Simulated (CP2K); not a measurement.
# HO2 (SMILES [O]O) at UPade/SZV-MOLOPT-SR-GTH (core potential)

Aim: the vertical electron affinity of HO2 at UPade/SZV-MOLOPT-SR-GTH (core potential), from 2 runs. 

The results are computed with CP2K 2026.2.

3 further runs of the same task are left out: 1 that didn't finish, 2 set aside as unsound or not needed.

## Step 1: The molecule

HO2 has 3 atoms, charge 0, and is taken as a doublet. SMILES: `[O]O`. Geometry: relaxed at PBE0-D4/def2-TZVP.

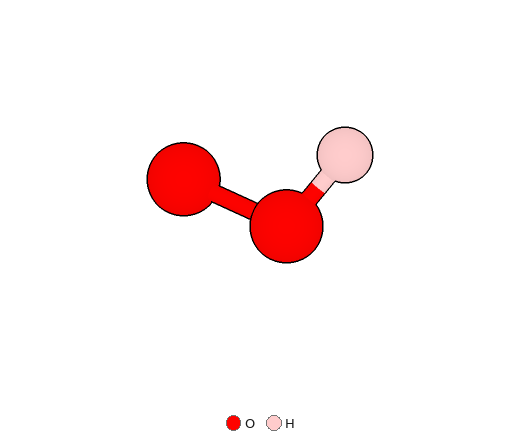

Viewed from a chosen angle; oxygen red, hydrogen pink.

## Step 2: A single-point energy at UPade/SZV-MOLOPT-SR-GTH (core potential)

The input, molecule.xyz:

```xyz
3

O     -0.355150     0.941950    -0.088650
O     -0.244540    -0.359400    -0.172440
H      0.599690    -0.582550     0.261090
```

The input, mol.inp:

```
&GLOBAL
   PROJECT mol
   RUN_TYPE ENERGY
   PRINT_LEVEL MEDIUM
&END

&FORCE_EVAL
   METHOD QS
   &DFT
      BASIS_SET_FILE_NAME BASIS_MOLOPT
      POTENTIAL_FILE_NAME GTH_POTENTIALS
      MULTIPLICITY 2
      SPIN_POLARIZED T
      # Quickstep
      &QS
         METHOD GPW
         EPS_DEFAULT 1.0E-10
      &END
      &MGRID
         CUTOFF 400
         REL_CUTOFF 50
         NGRIDS 4
      &END
      # no periodic images
      &POISSON
         PERIODIC NONE
         POISSON_SOLVER WAVELET
      &END
      &SCF
         SCF_GUESS ATOMIC
         EPS_SCF 1.0E-06
         MAX_SCF 30
         &OT
            MINIMIZER DIIS
            PRECONDITIONER FULL_ALL
         &END
         &OUTER_SCF
            EPS_SCF 1.0E-06
            MAX_SCF 10
         &END
      &END
      # functional
      &XC
         &XC_FUNCTIONAL PADE
         &END
      &END
      &PRINT
         &MOMENTS
            PERIODIC F
            REFERENCE COM
            MAX_MOMENT 1
         &END
         &MO_CUBES
            NLUMO 3
            NHOMO -1
            WRITE_CUBE F
         &END
         &HIRSHFELD OFF
         &END
      &END
   &END
   &SUBSYS
      &CELL
         ABC 11.5 11.5 11.5
         PERIODIC NONE
      &END
      &TOPOLOGY
         COORD_FILE_NAME molecule.xyz
         COORD_FILE_FORMAT XYZ
         &CENTER_COORDINATES
         &END
      &END
      &KIND O
         BASIS_SET SZV-MOLOPT-SR-GTH-q6
         POTENTIAL GTH-PADE-q6
      &END
      &KIND H
         BASIS_SET SZV-MOLOPT-SR-GTH-q1
         POTENTIAL GTH-PADE-q1
      &END
   &END
&END
```

Launch:

```console
$ OMP_NUM_THREADS=1 cp2k.psmp mol.inp > mol.out
```

What it wrote:

```text
CP2K| version string:                                       CP2K version 2026.2
 CP2K| Input file name                                                   mol.inp

 GLOBAL| Basis set file name                                        BASIS_MOLOPT
 GLOBAL| Potential file name                                      GTH_POTENTIALS
 GLOBAL| Coordinate file name                                       molecule.xyz
 GLOBAL| Method name                                                        CP2K
 GLOBAL| Project name                                                        mol
 GLOBAL| Run type                                                         ENERGY
 GLOBAL| FFT library                                                       FFTW3
 GLOBAL| Diagonalization library                                       ScaLAPACK
 GLOBAL| Global print level                                               MEDIUM
 GLOBAL| Total number of message passing processes                             1
 GLOBAL| Number of threads for this process                                    1
 GLOBAL| CPU model name                                                  UNKNOWN

 CELL| Volume [angstrom^3]:                                          1520.875000
 CELL| Vector a [angstrom]:      11.500     0.000     0.000   |a| =    11.500000
 CELL| Vector b [angstrom]:       0.000    11.500     0.000   |b| =    11.500000
 CELL| Vector c [angstrom]:       0.000     0.000    11.500   |c| =    11.500000
 CELL| Angle (b,c), alpha [degree]:                                    90.000000
 CELL| Angle (a,c), beta  [degree]:                                    90.000000
 CELL| Angle (a,b), gamma [degree]:                                    90.000000
 CELL| Numerically orthorhombic:                                             YES
 CELL| Periodicity                                                          NONE

 GENERATE|  Preliminary Number of Bonds generated:                             0
 GENERATE|  Achieved consistency in connectivity generation.

 DFT| Spin unrestricted (spin-polarized) Kohn-Sham calculation               UKS
 DFT| Multiplicity                                                             2
 DFT| Number of spin states                                                    2
 DFT| Charge                                                                   0
 DFT| Self-interaction correction (SIC)                                       NO
 DFT| Cutoffs: density                                              1.000000E-10
 DFT|          gradient                                             1.000000E-10
 DFT|          tau                                                  1.000000E-10
 DFT|          cutoff_smoothing_range                               0.000000E+00
 DFT| XC density smoothing                                                  NONE
 DFT| XC derivatives                                                          PW

 FUNCTIONAL| PADE:

 QS| Method:                                                                 GPW
 QS| Density plane wave grid type                        NON-SPHERICAL FULLSPACE
 QS| Number of grid levels:                                                    4
 QS| Density cutoff [a.u.]:                                                200.0
 QS| Multi grid cutoff [a.u.]: 1) grid level                               200.0
 QS|                           2) grid level                                66.7
 QS|                           3) grid level                                22.2
 QS|                           4) grid level                                 7.4
 QS| Grid level progression factor:                                          3.0
 QS| Relative density cutoff [a.u.]:                                        25.0
 QS| Interaction thresholds: eps_pgf_orb:                                1.0E-05
 QS|                         eps_filter_matrix:                          0.0E+00
 QS|                         eps_core_charge:                            1.0E-12
 QS|                         eps_rho_gspace:                             1.0E-10
 QS|                         eps_rho_rspace:                             1.0E-10
 QS|                         eps_gvg_rspace:                             1.0E-05
 QS|                         eps_ppl:                                    1.0E-02
 QS|                         eps_ppnl:                                   1.0E-07

 ATOMIC KIND INFORMATION

  1. Atomic kind: O                                     Number of atoms:       2

     Orbital Basis Set                                      SZV-MOLOPT-SR-GTH-q6

       Number of orbital shell sets:                                           1
       Number of orbital shells:                                               2
       Number of primitive Cartesian functions:                                5
       Number of Cartesian basis functions:                                    4
       Number of spherical basis functions:                                    4
       Norm type:                                                              2

       Atomic covalent radius [Angstrom]:                                  0.730

       Atomic van der Waals radius [Angstrom]:                             1.520

     GTH Potential information for                                   GTH-PADE-q6
       Gaussian exponent of the core charge distribution:               8.154466
       Electronic configuration (s p d ...):                               2   4

  2. Atomic kind: H                                     Number of atoms:       1

     Orbital Basis Set                                      SZV-MOLOPT-SR-GTH-q1

       Number of orbital shell sets:                                           1
       Number of orbital shells:                                               1
       Number of primitive Cartesian functions:                                5
       Number of Cartesian basis functions:                                    1
       Number of spherical basis functions:                                    1
       Norm type:                                                              2

       Atomic covalent radius [Angstrom]:                                  0.320

       Atomic van der Waals radius [Angstrom]:                             1.090

     GTH Potential information for                                   GTH-PADE-q1
       Gaussian exponent of the core charge distribution:              12.500000
       Electronic configuration (s p d ...):                                   1

 MOLECULE KIND INFORMATION

 All atoms are their own molecule, skipping detailed information

 TOTAL NUMBERS AND MAXIMUM NUMBERS

  Total number of            - Atomic kinds:                                   2
                             - Atoms:                                          3
                             - Shell sets:                                     3
                             - Shells:                                         5
                             - Primitive Cartesian functions:                 15
                             - Cartesian basis functions:                      9
                             - Spherical basis functions:                      9

  Maximum angular momentum of- Orbital basis functions:                        1
                             - Local part of the GTH pseudopotential:          2
                             - Non-local part of the GTH pseudopotential:      0

 MODULE QUICKSTEP: ATOMIC COORDINATES IN ANGSTROM

   Atom Kind Element         X             Y             Z       Z(eff)     Mass
      1    1 O     8      5.272580      6.512250      5.617025   6.0000  15.9994
      2    1 O     8      5.383190      5.210900      5.533235   6.0000  15.9994
      3    2 H     1      6.227420      4.987750      5.966765   1.0000   1.0079

 SCF PARAMETERS         Density guess:                                    ATOMIC
                        --------------------------------------------------------
                        max_scf:                                              30
                        max_scf_history:                                       0
                        max_diis:                                              4
                        --------------------------------------------------------
                        eps_scf:                                        1.00E-06
                        eps_scf_history:                                0.00E+00
                        eps_diis:                                       0.00E+00
                        eps_eigval:                                     1.00E-05
                        --------------------------------------------------------
                        level_shift [a.u.]:                             0.000000
                        --------------------------------------------------------
                        Outer loop SCF in use
                        No variables optimised in outer loop
                        eps_scf                                         1.00E-06
                        max_scf                                               10
                        No outer loop optimization
                        step_size                                       5.00E-01

 PW_GRID| Information for grid number                                          1
 PW_GRID| Cutoff [a.u.]                                                    200.0
 PW_GRID| spherical cutoff:                                                   NO
 PW_GRID|   Bounds   1            -72      71                Points:         144
 PW_GRID|   Bounds   2            -72      71                Points:         144
 PW_GRID|   Bounds   3            -72      71                Points:         144
 PW_GRID| Volume element (a.u.^3)  0.3437E-02     Volume (a.u.^3)     10263.3734
 PW_GRID| Grid span                                                    FULLSPACE
 [... coarser grids ...]

 POISSON| Solver                                                         WAVELET
 POISSON| Wavelet| Scaling function                                           40
 POISSON| Periodicity                                                       NONE

 Extrapolation method: initial_guess

 Atomic guess: The first density matrix is obtained in terms of atomic orbitals
               and electronic configurations assigned to each atomic kind

 [... atomic calculations of the guess ...]

 Spin 1
 Re-scaling the density matrix to get the right number of electrons for spin 1
                  # Electrons              Trace(P)               Scaling factor
                            7                 6.500                        1.077

 Spin 2
 Re-scaling the density matrix to get the right number of electrons for spin 2
                  # Electrons              Trace(P)               Scaling factor
                            6                 6.500                        0.923

 Spin 1

 Number of electrons:                                                          7
 Number of occupied orbitals:                                                  7
 Number of molecular orbitals:                                                 7

 Spin 2

 Number of electrons:                                                          6
 Number of occupied orbitals:                                                  6
 Number of molecular orbitals:                                                 6

 Number of orbital functions:                                                  9
 Number of independent orbital functions:                                      9

 SCF WAVEFUNCTION OPTIMIZATION

  ----------------------------------- OT ---------------------------------------
  Minimizer      : DIIS                : direct inversion
                                         in the iterative subspace
                                         using   7 DIIS vectors
                                         safer DIIS on
  Preconditioner : FULL_ALL            : diagonalization, state selective
  Precond_solver : DEFAULT
  stepsize       :    0.15000000                  energy_gap     :    0.08000000
  eps_taylor     :   0.10000E-15                  max_taylor     :             4
  ----------------------------------- OT ---------------------------------------

  Step     Update method      Time    Convergence         Total energy    Change
  ------------------------------------------------------------------------------
     1 OT DIIS     0.15E+00    1.8     0.24648271       -31.7665373814 -3.18E+01
     2 OT DIIS     0.15E+00    1.5     0.24499533       -31.9708293955 -2.04E-01
     3 OT DIIS     0.15E+00    1.6     0.05718462       -32.2484271051 -2.78E-01
     4 OT DIIS     0.15E+00    1.6     0.02519495       -32.2863771733 -3.80E-02
     5 OT DIIS     0.15E+00    1.5     0.01604510       -32.2969476526 -1.06E-02
     6 OT DIIS     0.15E+00    1.5     0.01432343       -32.3024238581 -5.48E-03
     7 OT DIIS     0.15E+00    1.6     0.01183499       -32.3061059208 -3.68E-03
     8 OT DIIS     0.15E+00    1.5     0.01142125       -32.3077225109 -1.62E-03
     9 OT DIIS     0.15E+00    1.5     0.00777557       -32.3131837168 -5.46E-03
    10 OT DIIS     0.15E+00    1.6     0.00530609       -32.3179429103 -4.76E-03
    11 OT DIIS     0.15E+00    1.5     0.00432103       -32.3186876516 -7.45E-04
    12 OT DIIS     0.15E+00    1.6     0.00296040       -32.3193531881 -6.66E-04
    13 OT DIIS     0.15E+00    1.6     0.00091758       -32.3194495047 -9.63E-05
    14 OT DIIS     0.15E+00    1.6     0.00043228       -32.3194811375 -3.16E-05
    15 OT DIIS     0.15E+00    1.6     0.00016472       -32.3194845719 -3.43E-06
    16 OT DIIS     0.15E+00    1.6     0.00019880       -32.3194845614  1.04E-08
    17 OT DIIS     0.15E+00    1.6     0.00004691       -32.3194850851 -5.24E-07
    18 OT DIIS     0.15E+00    1.6     0.00002479       -32.3194851396 -5.44E-08
    19 OT DIIS     0.15E+00    1.6     0.00001021       -32.3194851520 -1.24E-08
    20 OT DIIS     0.15E+00    1.6     0.00000472       -32.3194851564 -4.45E-09
    21 OT DIIS     0.15E+00    1.6     0.00000240       -32.3194851569 -4.45E-10
    22 OT DIIS     0.15E+00    1.6     0.00000111       -32.3194851570 -1.42E-10
    23 OT DIIS     0.15E+00    1.6     0.00000064       -32.3194851570 -2.47E-11

  *** SCF run converged in    23 steps ***

  Electronic density on regular grids:        -12.9999999999        0.0000000001
  Core density on regular grids:               12.9999999997       -0.0000000003
  Total charge density on r-space grids:       -0.0000000002
  Total charge density g-space grids:          -0.0000000002

  Overlap energy of the core charge distribution:               0.00000002322144
  Self energy of the core charge distribution:                -83.43435921522151
  Core Hamiltonian energy:                                     23.70266855965951
  Hartree energy:                                              34.48113182774582
  Exchange-correlation energy:                                 -7.06892635245233

  Total energy:                                               -32.31948515704705

  outer SCF iter =    1 RMS gradient =   0.64E-06 energy =        -32.3194851570
  outer SCF loop converged in   1 iterations or   23 steps

  Integrated spin density:                                          1.0000000001
  Integrated absolute spin density:                                 1.0175914262
  Ideal and single determinant S**2 :                    0.750000       0.750411

 !-----------------------------------------------------------------------------!
                     Mulliken Population Analysis

 #  Atom  Element  Kind  Atomic population (alpha,beta) Net charge  Spin moment
       1     O        1         3.436043     2.709129    -0.145172     0.726914
       2     O        1         3.291255     3.005225    -0.296480     0.286031
       3     H        2         0.272701     0.285646     0.441652    -0.012945
 # Total charge and spin        7.000000     6.000000     0.000000     1.000000

 !-----------------------------------------------------------------------------!

 ELECTRIC/MAGNETIC MOMENTS
  Reference Point [Bohr]             10.12015327     11.02634536     10.55806906
  Charges
    Electronic=    -13.00000000    Core=    13.00000000    Total=     0.00000000
  Dipoles are based on the traditional operator.
  Dipole moment [Debye]
    X=  0.2029478E+01 Y= -0.1299146E+01 Z=  0.9577505E+00  Total=      2.5930378

  Eigenvalues of the occupied subspace spin            1
 ---------------------------------------------
      -1.16571983     -0.81007622     -0.52283553     -0.45895618
      -0.42888264     -0.25474648     -0.24302528
 Fermi Energy [eV] :   -6.613054

  Eigenvalues of the occupied subspace spin            2
 ---------------------------------------------
      -1.14284714     -0.78214802     -0.50345526     -0.41541129
      -0.40980041     -0.21948384
 Fermi Energy [eV] :   -5.972459

  Using OT eigensolver for additional unoccupied orbitals spin            1
  Lowest Eigenvalues of the unoccupied subspace spin            1
 -----------------------------------------------------
 OT| Eigensolver reached convergence in 1 iterations
       0.03747329      0.20033471

  Using OT eigensolver for additional unoccupied orbitals spin            2
  Lowest Eigenvalues of the unoccupied subspace spin            2
 -----------------------------------------------------
 OT| Eigensolver reached convergence in 1 iterations
      -0.18497968      0.06567432      0.20702150

 HOMO - LUMO gap [eV] :    7.632754
 HOMO - LUMO gap [eV] :    0.938906

 ENERGY| Total FORCE_EVAL ( QS ) energy [hartree]            -32.319485157047055

 MEMORY| Estimated peak process memory [MiB]                                1008

 -------------------------------------------------------------------------------
 ----                             MULTIGRID INFO                            ----
 -------------------------------------------------------------------------------
 count for grid        1:            711          cutoff [a.u.]          200.00
 count for grid        2:            208          cutoff [a.u.]           66.67
 count for grid        3:            148          cutoff [a.u.]           22.22
 count for grid        4:             39          cutoff [a.u.]            7.41
 total gridlevel count  :           1106

 -------------------------------------------------------------------------------
 -                                                                             -
 -                                T I M I N G                                  -
 -                                                                             -
 -------------------------------------------------------------------------------
 SUBROUTINE                       CALLS  ASD         SELF TIME        TOTAL TIME
                                MAXIMUM       AVERAGE  MAXIMUM  AVERAGE  MAXIMUM
 CP2K                                 1  1.0    0.167    0.167   38.323   38.323
 qs_energies                          1  2.0    0.000    0.000   37.570   37.570
 scf_env_do_scf                       1  3.0    0.000    0.000   36.859   36.859
 scf_env_do_scf_inner_loop           23  4.0    0.002    0.002   35.085   35.085
 qs_ks_update_qs_env                 24  5.0    0.000    0.000   25.722   25.722
 rebuild_ks_matrix                   23  6.0    0.000    0.000   25.720   25.720
 qs_ks_build_kohn_sham_matrix        23  7.0    0.003    0.003   25.720   25.720
 fft_wrap_pw1pw2                    494  9.2    0.007    0.007   23.217   23.217
 fft_wrap_pw1pw2_200                212  9.9    2.861    2.861   22.012   22.012
 pw_poisson_solve                    23  8.0    0.942    0.942   13.452   13.452
 fft3d_s                            495 11.2   12.234   12.234   12.244   12.244
 qs_rho_update_rho_low               24  5.0    0.000    0.000   11.404   11.404
 calculate_rho_elec                  48  6.0    0.416    0.416   11.404   11.404
 density_rs2pw                       48  7.0    0.002    0.002   10.797   10.797
 sum_up_and_integrate                23  8.0    0.001    0.001    6.507    6.507
 -------------------------------------------------------------------------------

 -------------------------------------------------------------------------------
```

Wall time 39 s (1 thread of Arm Neoverse V2, shared host); peak memory 1.1 GiB.

[end of part 1 of 2]
